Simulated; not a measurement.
# The band structure of WTeSe

A single layer of WTeSe with a hexagonal cell, 3.5 Å from its lowest to its highest nuclei, a = 3.382 Å in the plane. The bands below were taken from a PBEsol calculation by the program (a plane-wave cutoff of 420 eV and 12 × 12 × 1 k-points). Dots are the computed points. Zero is the top of the valence band.

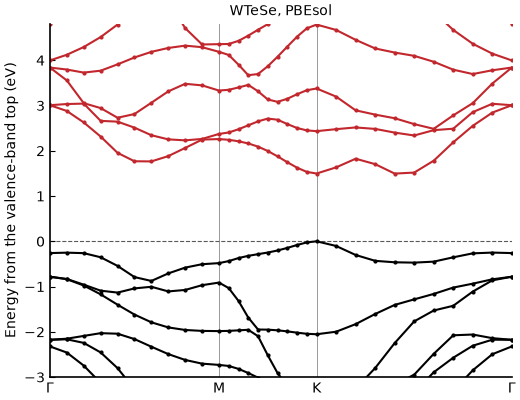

On the lines shown, the highest filled state is at K, the lowest empty one between K and Γ (about 40 % of the way from K). The gap is 1.50 eV, only 2 meV less than the smallest vertical one. Another minimum, at K, lies only 2 meV higher. PBEsol as a rule gives too small a gap, so the measured one is probably larger. Spin–orbit coupling is left out.

Run time: 47 s on 12 threads of Arm Neoverse V2, shared host (SCF and bands, PBEsol, TeWSe, 3 atoms, k-mesh 12×12×1, cutoff 420 eV).
